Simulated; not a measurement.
# WS: magnetic order and moments, part 2 of 3

Aim, for WS: relax the cell, then find which magnetic order is lowest.

DFT PBE, scalar-relativistic, plane waves, PAW for the base; runs at other levels say so in their headings and inputs. Steps at another level of theory say so in their titles or inputs.

### Step 6. Start: antiferromagnetic, doubled cell, propagation vector (0, 0, 1/2)

File input.yaml:

```yaml
crystal:
  lattice:
    - [0.0, 2.4778265346, 2.4778265346]
    - [2.4778265346, 0.0, 2.4778265346]
    - [4.9556530692, 4.9556530692, 0.0]
  atoms:
    - { symbol: W, position: [1.0, 0.0, 0.0], spin: 1.0 }
    - { symbol: S, position: [0.5, 0.5, 0.25] }
    - { symbol: W, position: [1.0, 0.0, 0.5], spin: -1.0 }
    - { symbol: S, position: [0.5, 0.5, 0.75] }
basis:
  ecutwfc: 420
kpoints:
  mp_grid: { grid: [14, 14, 7] }
hamiltonian:
  xc: pbe
scf:
  occupations: { method: gaussian, width: 0.1 }
  lower_state_search: "off"
output:
  forces: true
  stress: true
  eigenvalues: true
  populations: true
  write_density: true
  write_potential: true
  elf: true
  volumetric_format: npy
magnetization:
  spin_polarized: true
```

The run is started by

```console
> dft run input.yaml --threads 1 --pin off --max-ram 2560MiB --backend cpu --events-out ev --progress --plain --runs-dir out
```

What it wrote:

```text
Warning: RAYON_NUM_THREADS=1 ignored (pool sized by the plan → 1); use --threads N
Engine: dft, x86_64-unknown-linux-gnu
Pseudopotentials: kind: paw
Pseudopotential: W, paw, valence charge 14, recommended cutoff 420 eV (normal), W.paw
Pseudopotential: S, paw, valence charge 6, recommended cutoff 420 eV (normal), S.paw
Functional definition: PBE
  parameter kappa = 0.804
  parameter beta = 0.06672455060314922
  exchange = pbe_x(kappa = kappa, mu = beta*pi^2/3)
  correlation = pbe_c(beta = beta)
Crystal: 4 atoms, lattice volume = 60.852 Å³
Basis set: ecut = 420 eV, 1189 PW (Γ), exchange–correlation on 48×48×96 points (8 copies of the dense FFT grid, shifted against one another)
Bands: 26, of which v1, the nominal top of the filled ones, is band 20 counted from 1 (19 counted from 0)
Symmetry: 12 space group operations
Space group: R-3m (ITA 166), of the structure as read, at distance tolerance 3.9e-5 Å
Magnetic group: BNS 166.102 (UNI 1332), of the structure as read, at distance tolerance 3.9e-5 Å
k-points: 144 of 1372
Non-local potential: W, projectors of the file, l = 0: 3, l = 1: 2, l = 2: 2, l = 3: 1
Non-local potential: S, projectors of the file, l = 0: 2, l = 1: 2, l = 2: 2
PAW form: soft (Blöchl's): semilocal exchange-correlation on the pseudo side does not see the compensation charge
PAW one-centre angular grid: W, 590 points (default); XC on 64 Gauss nodes
PAW one-centre angular grid: S, 110 points (default); XC on 64 Gauss nodes
Initial density: superposition of atomic densities (chi_scale 0.1, normalization cell)
Starting moments: Σ|m| = 2 μB on 2 of 4 sites
Starting magnetic order: antiferromagnet; a translation exchanges its spin sublattices: spin-degenerate at every k-point
Initial wavefunctions: pseudopotential atomic-orbital guess
Functional: x = pbe(κ = 0.804, μ = 0.2195149727645171), c = pbe(β = 0.06672455060314922)
iter 1 solved again at ethr=1.58e-3 eV; its pass at ethr=3.10e-3 eV (dr2=6.32e-1 eV) is discarded
SCF iter   1: F=—  HF=-22570.717023 eV  |F-HF|=—  |Δ(HF+E_count)|=         —  Δρ=3.10e-2 (↑3.10e-2 ↓3.10e-2)  dr2=6.34e-1  dr2_m=4.11e-1  M=0.000 μB ∫|m|=0.800 μB  β_m=0.30  ethr=1.58e-3  ⟨swp⟩=1.0  Hψ=22246  notcnv=0
preconditioner: auto → Kerker (q_TF=auto, 2.544 Å⁻¹)  [metal: Δε(μ)=0.006 eV  Ē_g=8.145 eV  σ=0.100 eV  W_gap=0.03  n_scr=22 (ndim 8)  ℏωp=23.3 eV  f_vac=0.000  D(μ)=3.96/eV (n_scr^D=36)]
spin=Collinear: Kerker preconditioning applied to the charge; magnetization (m = ρ↑ − ρ↓) channel mixes plain (no charge-response kernel on spin).
SCF iter   2: F=—  HF=-22570.681584 eV  |F-HF|=—  |Δ(HF+E_count)|=   3.54e-2  Δρ=2.26e-2 (↑2.26e-2 ↓2.26e-2)  dr2=2.44e-1  dr2_m=2.24e-1  M=0.000 μB ∫|m|=0.720 μB  β_m=0.30  ethr=1.58e-3  ⟨swp⟩=2.0  Hψ=4452  notcnv=0
SCF iter   3: F=—  HF=-22570.678897 eV  |F-HF|=—  |Δ(HF+E_count)|=   2.69e-3  Δρ=1.53e-2 (↑1.53e-2 ↓1.53e-2)  dr2=2.17e-2  dr2_m=1.20e-1  M=0.000 μB ∫|m|=0.667 μB  β_m=0.30  ethr=6.11e-4  ⟨swp⟩=2.0  Hψ=6071  notcnv=0  defer=1
SCF iter   4: F=—  HF=-22570.699936 eV  |F-HF|=—  |Δ(HF+E_count)|=   2.10e-2  Δρ=1.13e-2 (↑1.13e-2 ↓1.13e-2)  dr2=1.13e-3  dr2_m=7.09e-2  M=0.000 μB ∫|m|=0.591 μB  β_m=0.30  ethr=5.44e-5  ⟨swp⟩=1.0  Hψ=4882  notcnv=0  defer=2
SCF iter   5: F=—  HF=-22570.711425 eV  |F-HF|=—  |Δ(HF+E_count)|=   1.15e-2  Δρ=8.77e-3 (↑8.77e-3 ↓8.77e-3)  dr2=3.50e-4  dr2_m=4.28e-2  M=0.000 μB ∫|m|=0.526 μB  β_m=0.30  ethr=2.81e-6  ⟨swp⟩=2.6  Hψ=5976  notcnv=0  defer=2
SCF iter   6: F=—  HF=-22570.719225 eV  |F-HF|=—  |Δ(HF+E_count)|=   7.80e-3  Δρ=6.89e-3 (↑6.89e-3 ↓6.89e-3)  dr2=1.91e-5  dr2_m=2.65e-2  M=0.000 μB ∫|m|=0.469 μB  β_m=0.30  ethr=8.75e-7  ⟨swp⟩=2.0  Hψ=5883  notcnv=0  defer=2
SCF iter   7: F=—  HF=-22570.724334 eV  |F-HF|=—  |Δ(HF+E_count)|=   5.11e-3  Δρ=5.49e-3 (↑5.49e-3 ↓5.49e-3)  dr2=7.49e-6  dr2_m=1.68e-2  M=0.000 μB ∫|m|=0.419 μB  β_m=0.30  ethr=4.79e-8  ⟨swp⟩=3.0  Hψ=7385  notcnv=0  defer=2
SCF iter   8: F=—  HF=-22570.727931 eV  |F-HF|=—  |Δ(HF+E_count)|=   3.60e-3  Δρ=4.45e-3 (↑4.45e-3 ↓4.45e-3)  dr2=1.12e-6  dr2_m=1.10e-2  M=0.000 μB ∫|m|=0.375 μB  β_m=0.30  ethr=1.87e-8  ⟨swp⟩=3.0  Hψ=7891  notcnv=0  defer=2
Mixer restart at iter 8: flushing history
spin-set hold released at iteration 8 (site moments contracting): the magnetisation degrees of freedom join the quasi-Newton model from the next iteration; the mixer history was flushed
SCF iter   9: F=—  HF=-22570.730540 eV  |F-HF|=—  |Δ(HF+E_count)|=   2.61e-3  Δρ=3.65e-3 (↑3.65e-3 ↓3.65e-3)  dr2=1.49e-6  dr2_m=7.45e-3  M=0.000 μB ∫|m|=0.335 μB  β_m=0.50  ethr=2.80e-9  ⟨swp⟩=3.0  Hψ=8472  notcnv=0  defer=2
SCF iter  10: F=—  HF=-22570.737182 eV  |F-HF|=—  |Δ(HF+E_count)|=   6.64e-3  Δρ=1.36e-3 (↑1.36e-3 ↓1.36e-3)  dr2=7.15e-7  dr2_m=1.04e-3  M=0.000 μB ∫|m|=0.178 μB  β_m=0.82  ethr=2.80e-9  ⟨swp⟩=4.2  Hψ=11141  notcnv=0  defer=10
SCF iter  11: F=—  HF=-22570.739488 eV  |F-HF|=—  |Δ(HF+E_count)|=   2.31e-3  Δρ=2.53e-4 (↑2.53e-4 ↓2.53e-4)  dr2=5.86e-7  dr2_m=3.57e-5  M=0.000 μB ∫|m|=0.038 μB  β_m=0.91  ethr=1.79e-9  ⟨swp⟩=4.2  Hψ=11486  notcnv=0  defer=53
SCF iter  12: F=—  HF=-22570.739603 eV  |F-HF|=—  |Δ(HF+E_count)|=   1.15e-4  Δρ=2.79e-5 (↑2.79e-5 ↓2.79e-5)  dr2=1.94e-7  dr2_m=3.98e-7  M=0.000 μB ∫|m|=0.002 μB  β_m=0.96  ethr=1.46e-9  ⟨swp⟩=3.7  Hψ=9822  notcnv=0  defer=85
iter 13 did not close the SCF: its close was put off for a magnetic moment that had not settled (scf_convergence_deferred on its scf_iter line)
SCF iter  13: F=-22570.739604 eV  HF=-22570.739604 eV  |F-HF|=1.73e-8  |Δ(HF+E_count)|=   7.97e-7  Δρ=8.29e-6 (↑8.29e-6 ↓8.29e-6)  dr2=6.48e-8  dr2_m=2.87e-8  M=0.000 μB ∫|m|=0.000 μB  β_m=0.96  ethr=2.50e-10  ⟨swp⟩=12.5  Hψ=27138  notcnv=0
iter 14 did not close the SCF: its close was put off for a magnetic moment that had not settled (scf_convergence_deferred on its scf_iter line)
SCF iter  14: F=-22570.739604 eV  HF=-22570.739604 eV  |F-HF|=3.67e-9  |Δ(HF+E_count)|=   4.38e-8  Δρ=2.14e-6 (↑2.14e-6 ↓2.14e-6)  dr2=5.84e-11  dr2_m=2.52e-9  M=0.000 μB ∫|m|=0.000 μB  β_m=0.98  ethr=1.62e-10  ⟨swp⟩=6.0  Hψ=22580  notcnv=0
iter 15 did not close the SCF: its close was put off for a magnetic moment that had not settled (scf_convergence_deferred on its scf_iter line)
SCF iter  15: F=-22570.739604 eV  HF=-22570.739604 eV  |F-HF|=3.13e-10  |Δ(HF+E_count)|=   6.41e-9  Δρ=6.39e-7 (↑6.39e-7 ↓6.39e-7)  dr2=5.02e-12  dr2_m=2.26e-10  M=0.000 μB ∫|m|=0.000 μB  β_m=0.99  ethr=1.00e-12  ⟨swp⟩=4.8  Hψ=20253  notcnv=0
SCF iter  16: F=-22570.739604 eV  HF=-22570.739604 eV  |F-HF|=0.00e0  |Δ(HF+E_count)|=  6.04e-10  Δρ=7.67e-8 (↑7.67e-8 ↓7.67e-8)  dr2=3.41e-13  dr2_m=3.10e-12  M=0.000 μB ∫|m|=0.000 μB  ethr=1.00e-12  ⟨swp⟩=4.7  Hψ=18276  notcnv=0
WARN: the starting moments were not kept: the SCF closed with an absolute magnetisation of 4.3e-6 μB, where they sum to 2 μB in size (2 sites). That is at most 0.1 of that sum. Measured as dr2_m measures the in/out step, that magnetisation stands 2.4e-12 eV from none, at or under the dr2_threshold of 1.0e-7 eV: it is no larger than a step whose dr2_m would equal this threshold. The system may hold no moment; this SCF shows only that its start led to no more than that. To try another start: raise the starting moments (crystal.atoms[].spin, magnetization.per_species, magnetization.initial_magnetization, or on a non-collinear deck that types none of these the spinor_matrix: blocks that start its atoms; where the total moment is fixed, keep their sum and leave initial_magnetization as it is; typed ones take the place of any that the run laid by itself, positive ones on a crystal's lanthanoids without a Hubbard term where scf.initial_density.shell_occupations: [] is typed) or, if the notice of its spin-set hold's release reads "site moments contracting" or "site moments show no strong build", lengthen the hold (scf.mixing.spin_hold: { on: { confirm: 4 } }). Each may lead to a state that holds a moment. A second SCF, from the converged charge density, with the starting moments and any scf.initial_density.shell_occupations laid on it anew, would have followed, and was not run: the deck does not ask for one (magnetization.retry_lost_moments is false, the default). To let it run, set magnetization.retry_lost_moments: true and run the deck again, where that key's refused combinations let it; where memory then withholds it, that run's warning says so.
SCF 1 converged in 16 iterations: F = -22570.739604 eV  dr2 = 3.41e-13
SCF converged after 16 iterations
Magnetization: 0.0000 μB (20.0000 up, 20.0000 down)
Absolute magnetization: 0.0000 μB (∫|ρ↑−ρ↓|, with the PAW one-centre terms)
Spin contamination: 0.0000 ħ² per cell (⟨S²⟩ above its minimum at these occupations)
Per-site moments (μB) at R_I (Å): [(1.0832952875689237e-6, 1.0221034455225002), (-3.5959574182642497e-23, 1.0221034455225002), (-1.0832952875689237e-6, 1.0221034455225002), (2.6925012861344946e-23, 1.0221034455225002)]
Free energy (F): -22570.739604 eV
Harris-Foulkes:  -22570.739604 eV  (|F-HF|=0.00e0)
Internal energy: -22570.714570 eV  (E = F + TS)
E sigma→0 (E₀):  -22570.727087 eV
Entropy (-TS):   -0.025034 eV (-6.259 meV/atom)
Fermi energy:    17.994589 eV
--- Per-component energies (eV) ---
  E_band       = -202.396632
  E_kinetic    = 1127.531387
  E_local      = -1685.529209  (includes V_loc(G=0)·N_el)
  E_nonlocal   = 61.211411
  E_hartree    = 606.177644
  E_xc         = -729.640207
  E_vxc        = -655.097562  (∫ρ·V_xc dr)
  E_paw        = -18327.744770  (= ΣΔE_a)
  E_vpaw       = -262.867844  (= ΣTr[D̂ρ^β])
  E_aug_tail   = -0.000115  (compensation charges beyond the density's cutoff)
  E_ewald      = -3622.720710
  E_smearing   = -0.025034  (= −TS)
  E_closure    = 0.000000  (closes the sum)
  Σ components = -22570.739604   (vs F -22570.739604, Δ=0.00e0)
--- Forces (eV/Å), atoms counted from 1 ---
  atom   1  W      0.00000000     0.00000000     0.00000000
  atom   2  S     -0.00000000    -0.00000000     0.00000000
  atom   3  W      0.00000000    -0.00000000    -0.00000000
  atom   4  S      0.00000000     0.00000000    -0.00000000
  max |Σ_I F_I| component: 1.17e-28 eV/Å
--- Stress (GPa, compression-positive) ---
       -0.030941       0.000000      -0.000000
        0.000000      -0.030941      -0.000000
       -0.000000      -0.000000      -0.030941
  P = ⅓ Tr σ = -0.0309 GPa (-0.309 kbar)
--- Band table (eV; the first three rows and the last of 288) ---
  k-point 0 ↑: bands = ["-56.7273", "-56.7210", "-21.1544", "-20.9982", "-20.9982", "-20.9778", "-20.9778", "-20.9778", "0.8008", "3.0822", "8.2980", "11.0999", "11.0999", "14.5587", "14.5587", "14.5587", "15.3030", "15.3030", "15.3030", "15.8437", "15.8437", "18.2006", "18.2006", "18.6796", "19.8938", "20.0714"]
  k-point 1 ↑: bands = ["-56.7270", "-56.7213", "-21.1459", "-20.9972", "-20.9972", "-20.9867", "-20.9788", "-20.9788", "0.8840", "2.9115", "8.5646", "11.1844", "11.1844", "13.8309", "13.9690", "13.9690", "15.4499", "15.4499", "15.7027", "16.5054", "16.5054", "17.9671", "17.9671", "18.1268", "20.4564", "20.6331"]
  k-point 2 ↑: bands = ["-56.7261", "-56.7222", "-21.1217", "-21.0116", "-20.9943", "-20.9943", "-20.9816", "-20.9816", "1.1266", "2.4918", "9.2740", "11.4369", "11.4369", "12.6558", "13.1480", "13.1480", "15.7414", "15.7414", "16.0928", "17.4088", "17.4133", "17.4133", "17.6811", "17.6811", "21.4024", "21.6538"]
  k-point 143 ↓: bands = ["-56.7195", "-56.7194", "-21.1031", "-21.0983", "-21.0799", "-21.0711", "-21.0243", "-21.0169", "2.7908", "2.8163", "9.6748", "9.8281", "11.0294", "11.0950", "11.4044", "11.4670", "16.8552", "17.1325", "17.2273", "17.7273", "18.5897", "18.6547", "18.9123", "19.1807", "20.4749", "21.0853"]
--- Löwdin populations: 4 sites ---
  site symbol       q [e]    m [muB]
     0      W     13.7787     0.0000
     1      S      5.9905     0.0000
     2      W     13.7787    -0.0000
     3      S      5.9905     0.0000
  spilling = 0.011541 (of n_electrons = 40.000000)
```

Wall time 16 s (1 thread of Intel Xeon 6975P-C (Granite Rapids), shared host); peak memory 0.58 GiB.

By site:

```
atom  Löwdin electrons
  W1             13.78
  S2              5.99
  W3             13.78
  S4              5.99
```

The Löwdin counts miss 0.46 of the 40 electrons, which the atomic orbitals do not span, so they are no charges.

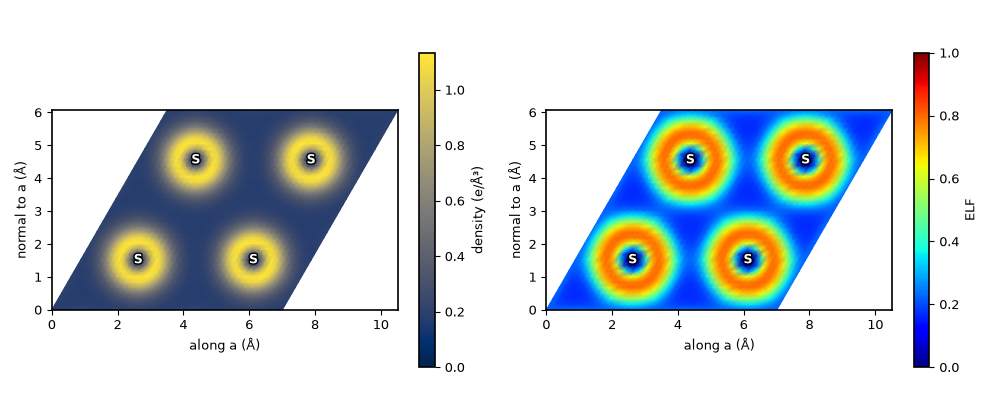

Density (left) and ELF (right) in a lattice plane of the grid's cell (edges 3.50 and 7.01 Å, at 0.500 of the third edge), which holds S. Only atoms in the plane are labelled. Both are smooth fields of the valence electrons: close to the nuclei they are not physical.

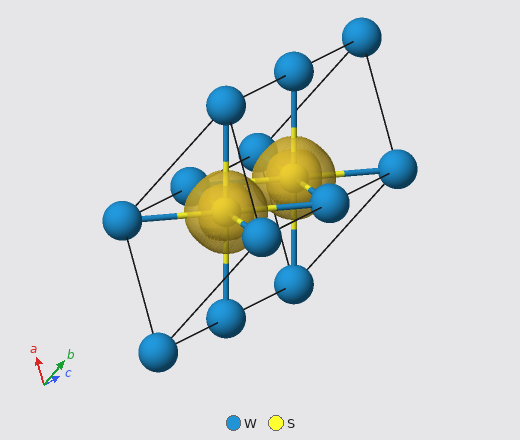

Surface of ELF = 0.77, drawn in one cell.

The highest ELF values outside the cores: 0.83 in the shell around S, 0.8 Å from S.

Result: -5642.6818 eV/atom at zero smearing, pressure -0.03 GPa and no gap on the mesh. The moments have vanished. The log warns that the starting moments were lost.

### Step 7. The magnetic starts in order of energy

All runs keep the base geometry. A propagation vector, in units of the reciprocal vectors, doubles the cell. Energies are extrapolated to zero smearing. Site moments are spin moments in atom-centred spheres that scale with the neighbour distance.

```
                                                          start                    ends  energy above the lowest (meV/atom)  site moments (μB)  gap on the mesh (eV)  pressure (GPa)  CPU time
                                                        no spin  non-magnetic (imposed)                                0.00               none                 metal             0.0     4.1 s
                                large parallel starting moments            non-magnetic                                0.00     none over 0.05                 metal             0.0     5.4 s
antiferromagnetic, doubled cell, propagation vector (0, 0, 1/2)            non-magnetic                                0.00     none over 0.05                 metal             0.0      16 s
```

### Step 8. Magnetic start with U = 1 eV: large parallel starting moments

File input.yaml:

```yaml
crystal:
  lattice:
    - [0.0, 2.4778265346, 2.4778265346]
    - [2.4778265346, 0.0, 2.4778265346]
    - [2.4778265346, 2.4778265346, 0.0]
  atoms:
    - { symbol: W, position: [0.0, 0.0, 0.0], spin: 2.5 }
    - { symbol: S, position: [0.5, 0.5, 0.5] }
basis:
  ecutwfc: 420
kpoints:
  mp_grid: { grid: [14, 14, 14] }
hamiltonian:
  xc: pbe
  hubbard: { sites: [{ species: W, l: d, u_eff: 1.0 }] }
scf:
  occupations: { method: gaussian, width: 0.05 }
output:
  forces: true
  stress: true
  eigenvalues: true
  populations: true
magnetization:
  spin_polarized: true
```

The run is started by

```console
> dft run input.yaml --threads 1 --pin off --max-ram 2560MiB --backend cpu --events-out ev --progress --plain --runs-dir out
```

What it wrote (excerpt; [...] marks lines left out):

```text
Warning: RAYON_NUM_THREADS=1 ignored (pool sized by the plan → 1); use --threads N
W: projections on atomic orbitals take those of the free atom [Kr 4d10 4f14] 5s2 5p6 5d4 6s2, of charge +0.00 (hamiltonian.pseudopotentials.projection_atoms); the dataset's partial waves leave at most 6.5e-5 of an orbital's norm unspanned inside its sphere
S: projections on atomic orbitals take those of the free atom [Ne] 3s2 3p4, of charge +0.00 (hamiltonian.pseudopotentials.projection_atoms); the dataset's partial waves leave at most 1.6e-7 of an orbital's norm unspanned inside its sphere
[...]
[... 1 set-up line as earlier in the session ...]
[...]
WARN: the starting moments were not kept: the SCF closed with an absolute magnetisation of 2.9e-4 μB, where they sum to 2.5 μB in size (1 site). That is at most 0.1 of that sum. Measured as dr2_m measures the in/out step, that magnetisation stands 1.8e-8 eV from none, at or under the [...]
--- Stress (GPa, compression-positive) ---
       -0.044007      -0.000000      -0.000000
       -0.000000      -0.044007       0.000000
       -0.000000      -0.000000      -0.044007
  P = ⅓ Tr σ = -0.0440 GPa (-0.440 kbar)
--- Band table (eV; the first three rows and the last of 208) ---
  k-point 0 ↑: bands = ["-56.7159", "-20.9677", "-20.9677", "-20.9677", "0.7933", "14.5491", "14.5491", "14.5491", "15.2415", "15.2415", "15.2415", "15.8889", "15.8889", "20.0695", "26.1215", "30.8731"]
[...]
Occupation matrices written to <dir>
--- Löwdin populations: 2 sites ---
  site symbol       q [e]    m [muB]
     0      W     13.7802     0.0003
     1      S      5.9910     0.0000
  spilling = 0.011438 (of n_electrons = 20.000000)
```

It took 85 s on 1 thread of Intel Xeon 6975P-C (Granite Rapids), shared host; peak memory 1.7 GiB.

This run gives -5642.0642 eV/atom at zero smearing, pressure -0.04 GPa and no gap on the mesh. The moments have vanished. The log warns that the count of filled bands differs between k-points; that the starting moments were lost.

### Step 9. Magnetic start with U = 4 eV: no spin polarisation

File input.yaml:

```yaml
crystal:
  lattice:
    - [0.0, 2.4778265346, 2.4778265346]
    - [2.4778265346, 0.0, 2.4778265346]
    - [2.4778265346, 2.4778265346, 0.0]
  atoms:
    - { symbol: W, position: [0.0, 0.0, 0.0] }
    - { symbol: S, position: [0.5, 0.5, 0.5] }
basis:
  ecutwfc: 420
kpoints:
  mp_grid: { grid: [14, 14, 14] }
hamiltonian:
  xc: pbe
  hubbard: { sites: [{ species: W, l: d, u_eff: 4.0 }] }
scf:
  occupations: { method: gaussian, width: 0.05 }
output:
  forces: true
  stress: true
  eigenvalues: true
```

The run is started by

```console
> dft run input.yaml --threads 1 --pin off --max-ram 2560MiB --backend cpu --events-out ev --progress --plain --runs-dir out
```

What it wrote (excerpt; [...] marks lines left out):

```text
Warning: RAYON_NUM_THREADS=1 ignored (pool sized by the plan → 1); use --threads N
W: projections on atomic orbitals take those of the free atom [Kr 4d10 4f14] 5s2 5p6 5d4 6s2, of charge +0.00 (hamiltonian.pseudopotentials.projection_atoms); the dataset's partial waves leave at most 6.5e-5 of an orbital's norm unspanned inside its sphere
[...]
  atom   2  S      0.00000000    -0.00000000     0.00000000
[...]
--- Stress (GPa, compression-positive) ---
        1.778632       0.000000       0.000000
        0.000000       1.778632       0.000000
        0.000000      -0.000000       1.778632
  P = ⅓ Tr σ = 1.7786 GPa (17.786 kbar)
--- Band table (eV; the first three rows and the last of 104) ---
  k-point 0: bands = ["-56.6611", "-20.9204", "-20.9204", "-20.9204", "0.7665", "14.5136", "14.5136", "14.5136", "14.8849", "14.8849", "14.8849", "16.2745", "16.2745", "20.0702"]
[...]
Occupation matrices written to <dir>
```

Wall time 2.8 s (1 thread of Intel Xeon 6975P-C (Granite Rapids), shared host); peak memory 0.4 GiB.

This run gives -5640.2430 eV/atom at zero smearing, pressure 1.78 GPa and no gap on the mesh. The log warns that the count of filled bands differs between k-points.

(Part 2 of 3 ends here.)
